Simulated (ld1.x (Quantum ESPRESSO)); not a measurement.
**H: generating and testing an RRKJ potential**

Task: generate the file, and judge it by its errors in other configurations, its logarithmic derivatives, its ghosts and its cutoff.

The numbers are computed with ld1.x (Quantum ESPRESSO) 7.5 (PBEsol, scalar-relativistic, spin-unpolarised reference atom).

### 1 Settings

Typed settings, in words:

- element: hydrogen (H, Z = 1)
- type: norm-conserving RRKJ (Kleinman–Bylander form)
- frozen core: none
- valence charge: 1
- reference configuration: 1s1
- partial waves: 1s (bound): rc 0.95 bohr; 2p channel at 0.5 Ry: rc 0.75 bohr
- local potential: all-electron potential smoothed inside 0.65 bohr (lloc = -2)
- core correction: not asked for

The nodes and maxima of the atom's own shells, from an earlier all-electron run, set the scale for the radii.

All-electron outer shells of the reference configuration (PBEsol, scalar-relativistic, ld1.x):

```tsv
shell	level (eV)	outermost node (bohr)	outermost maximum (bohr)
1s	-6.33	–	1.05
```

### 2 The generation run

Contents of H.in:

```
 &input
   title='H', zed=1., rel=1, dft='PBESOL', iswitch=3,
   config='1s1 2p-2',
   nld=2, rlderiv=1.05, eminld=-2.0, emaxld=5.0, deld=0.02
 /
 &inputp
   pseudotype=2, tm=.false., rho0=0.005, lloc=-2, rcloc=0.65,
   nlcc=.false.,
   file_pseudopw='H.UPF', file_wfcaegen='ae.wfc', file_wfcncgen='nc.wfc', file_beta='beta', file_chi='chi'
 /
2
1S  1  0   1.00   0.00  0.95  0.95  0.0
2P  2  1  -2.00   0.50  0.75  0.75  0.0
 &test
   configts(1)='1s1'
 /
```

Command:

```console
$ ld1.x < H.in > H.out
```

The output, H.out (without the banner and most projector matrices):

```text
     Program LD1 v.7.5
     --------------------------- All-electron run ----------------------------

     H
     scalar relativistic calculation

     atomic number is  1.00
     dft =PBESOL   lsd =0 sic =0 latt =0  beta=0.20 tr2=1.0E-14
     Exchange-correlation= PBESOL
                           (   1   4  10   8   0   0   0)
     mesh = 929 r(mesh) =  99.48432 a.u. xmin = -7.00 dx = 0.01250
     1 Ry =  13.60569312 eV, c = 137.03599908

     n l     nl                  e(Ry)          e(Ha)          e(eV)
     1 0     1S 1( 1.00)        -0.4654        -0.2327        -6.3320

     final scf error:  8.6E-15 reached in  12 iterations

     Etot =      -0.900064 Ry,      -0.450032 Ha,     -12.246000 eV

     Ekin =       0.871458 Ry,       0.435729 Ha,      11.856796 eV
     Encl =      -1.865461 Ry,      -0.932731 Ha,     -25.380892 eV
     Eh   =       0.573310 Ry,       0.286655 Ha,       7.800273 eV
     Exc  =      -0.479371 Ry,      -0.239686 Ha,      -6.522177 eV

     normalization and overlap integrals

     s(1S/1S) =  1.000000  <r> =   1.6518  <r2> =    3.7265  r(max) =   1.0513

     ------------------------ End of All-electron run ------------------------

     --------------------- Generating NC pseudopotential ---------------------

      Generating local potential from pseudized AE potential:
      Matching radius rcloc =   0.6500
      Enforcing V''(0)=0 (lloc=-2)

      Local pseudo, rcloc= 0.654 Estimated cut-off energy=    66.71 Ry

      Wfc   1S  rcut= 0.951  Estimated cut-off energy=       48.71 Ry
      Using 4 Bessel functions for this wfc, rho(0) = 0.005
      This function has    0 nodes for 0 < r <    0.951

      Wfc   2P  rcut= 0.741  Estimated cut-off energy=      304.29 Ry
      This function has    0 nodes for 0 < r <    0.741

     ------------------- End of pseudopotential generation -------------------

     [... the all-electron block is printed once more ...]


     Computing logarithmic derivative in   1.04474
     Computing logarithmic derivative in   1.04474
     Computing the partial wave expansion
     R is outside the sphere for l=    0 j= 0.00
     R is outside the sphere for l=    1 j= 0.00

     ---------------------- Testing the pseudopotential ----------------------

     H
     scalar relativistic calculation

     atomic number is  1.00   valence charge is  1.00
     dft =PBESOL   lsd =0 sic =0 latt =0  beta=0.20 tr2=1.0E-14
     mesh = 929 r(mesh) =  99.48432 xmin = -7.00 dx = 0.01250

     n l     nl             e AE (Ry)        e PS (Ry)    De AE-PS (Ry)
     1 0     1S   1( 1.00)       -0.46539       -0.46539        0.00000

     eps = 7.0E-15  iter = 30

     Etot =      -0.900064 Ry,      -0.450032 Ha,     -12.246000 eV
     Etotps =    -0.898200 Ry,      -0.449100 Ha,     -12.220640 eV

     Ekin =       1.065516 Ry,       0.532758 Ha,      14.497090 eV
     Encl =      -1.676549 Ry,      -0.838274 Ha,     -22.810604 eV
     Ehrt =       0.570741 Ry,       0.285371 Ha,       7.765333 eV
     Ecxc =      -0.481070 Ry,      -0.240535 Ha,      -6.545296 eV
     Epseu=      -0.376839 Ry,      -0.188420 Ha,      -5.127162 eV

     ---------------------- End of pseudopotential test ----------------------
```

Wall time 0.26 s (1 thread of Neoverse-V2, shared host). This counts the later configuration tests of the new file too.

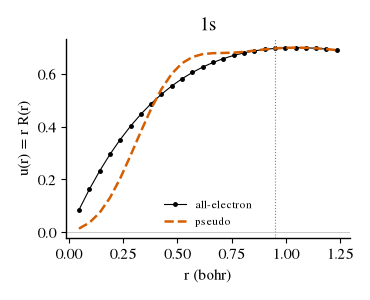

All-electron and pseudo partial waves (1s), with the matching radii dotted. The curves join 26 sampled radii.

### 3 Configuration tests

Contents of H.test.in:

```
 &input
   title='H', zed=1., rel=1, dft='PBESOL', iswitch=2,
   config='1s1 2p-2'
 /
 &test
   file_pseudo='H.UPF', nconf=2,
   configts(1)='1s1',
   configts(2)='1s0.5'
 /
```

Command:

```console
$ ld1.x < H.test.in > H.test.out
```

H.test.out, the pseudopotential blocks, shortened:

```text
     ---------------------- Testing the pseudopotential ----------------------

     H
     scalar relativistic calculation

     atomic number is  1.00   valence charge is  1.00
     dft =PBESOL   lsd =0 sic =0 latt =0  beta=0.20 tr2=1.0E-14
     mesh = 929 r(mesh) =  99.48432 xmin = -7.00 dx = 0.01250

     n l     nl             e AE (Ry)        e PS (Ry)    De AE-PS (Ry)
     1 0     1S   1( 1.00)       -0.46539       -0.46539        0.00000

     eps = 1.3E-15  iter = 43

     Etot =      -0.900064 Ry,      -0.450032 Ha,     -12.246000 eV
     Etotps =    -0.898200 Ry,      -0.449100 Ha,     -12.220640 eV

     Ekin =       1.065516 Ry,       0.532758 Ha,      14.497090 eV
     Encl =      -1.676549 Ry,      -0.838274 Ha,     -22.810604 eV
     Ehrt =       0.570741 Ry,       0.285371 Ha,       7.765333 eV
     Ecxc =      -0.481070 Ry,      -0.240535 Ha,      -6.545296 eV
     Epseu=      -0.376839 Ry,      -0.188420 Ha,      -5.127162 eV

     ---------------------- End of pseudopotential test ----------------------

     ---------------------- Testing the pseudopotential ----------------------

     H
     [...]
     n l     nl             e AE (Ry)        e PS (Ry)    De AE-PS (Ry)
     1 0     1S   1( 0.50)       -0.91309       -0.91170       -0.00139

     eps = 6.2E-15  iter = 29

     Etot =      -0.557674 Ry,      -0.278837 Ha,      -7.587536 eV
     Etotps =    -0.556138 Ry,      -0.278069 Ha,      -7.566645 eV
     dEtot_ae =       0.342391 Ry
     dEtot_ps =       0.342062 Ry,   Delta E=       0.000328 Ry

     [...]
     ---------------------- End of pseudopotential test ----------------------
```

Energies count from the reference configuration 1s1; the error is all-electron less pseudo.

```tsv
valence configuration	charge	ΔE all-electron (eV)	error AE − PS (meV)
1s0.5	+0.5	4.658	+4.5
```

### 4 Scattering by logarithmic derivatives

Taken from the files of the generation run. The phase is arctan(r·u′/u) with u = r·R, unwrapped, with energies in Ry. A pole is an energy at which the radial function vanishes at the test radius. The pseudo phase is shifted by a multiple of π to meet the all-electron one at the reference energy. Levels narrower than the energy grid can be missing from the poles. The last column is the largest difference on the grid between −1 and +1 Ry.

```tsv
channel	radius (bohr)	reference (Ry)	poles AE	poles PS	window around the reference with phases within 0.05 rad (Ry)	largest difference near zero (rad)
s	1.04	-0.47	4.80	none	the whole range	0.004
p	1.04	0.50	none	none	the whole range	0.000
```

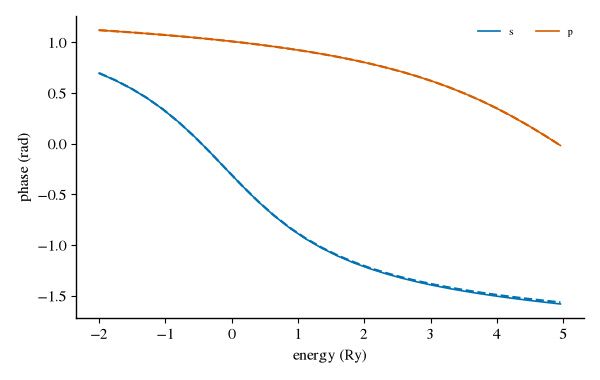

All-electron (solid) and pseudo (dashed) phases against energy.

### 5 Plane-wave convergence, by spherical Bessel functions

This step uses the generator's waves and projectors in a separate script. Basis: spherical Bessel functions vanishing at 20 bohr, q² up to the cutoff; potential fixed at the reference.

All-electron valence levels (Ry): 1s -0.4654. The lowest levels of each channel (Ry) by cutoff; the last column sums, over occupied levels, occupation times the distance from the level at 400 Ry. A positive value at high cutoff is not a bound level.

```csv
cutoff (Ry),s #1,p #1,d #1,f #1,Σ f·Δε (mRy)
8,-0.3704,0.0306,0.0772,0.1193,94.9
15,-0.3857,0.0306,0.0772,0.1193,79.7
30,-0.3897,0.0306,0.0772,0.1193,75.7
45,-0.3904,0.0306,0.0772,0.1193,75.0
70,-0.3995,0.0306,0.0772,0.1193,65.9
100,-0.4218,0.0306,0.0772,0.1193,43.6
160,-0.4622,0.0306,0.0772,0.1193,3.2
180,-0.4647,0.0306,0.0772,0.1193,0.6
230,-0.4653,0.0306,0.0772,0.1193,0.1
400,-0.4654,0.0306,0.0772,0.1193,0.0
```

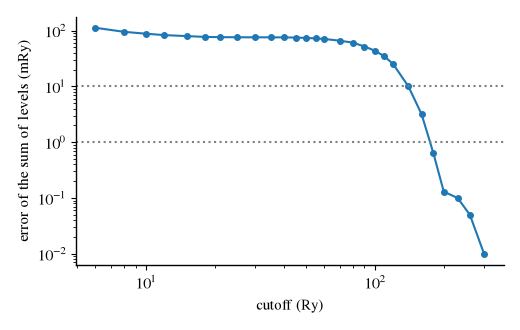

Occupation-weighted error of the valence levels against the cutoff; the dotted lines mark 10 and 1 mRy.

The sum stays within 10 mRy from 160 Ry and within 1 mRy from 180 Ry. The sum leaves out empty levels, which can need more. Ghost test: no level below the all-electron spectrum of its channel (s, p, d, f tested).

### 6 Results

| quantity | value |
| --- | --- |
| cutoffs for 10 and 1 mRy, occupied levels | 160 Ry and 180 Ry |
| bound ghosts | none found |
| largest test error (AE − PS) | +4.5 meV, for 1s0.5 |
| largest phase difference near zero energy, channels read | 0.004 rad |

The worst unpolarised test, 1s0.5, is off by 4.5 meV on 4.7 eV; by total energies transferability rates as very good. By its cutoff, 160 Ry for the looser tolerance, it is very hard. No bound ghost shows below the valence levels. Near zero energy the phases of the channels with partial waves agree within 0.004 rad.
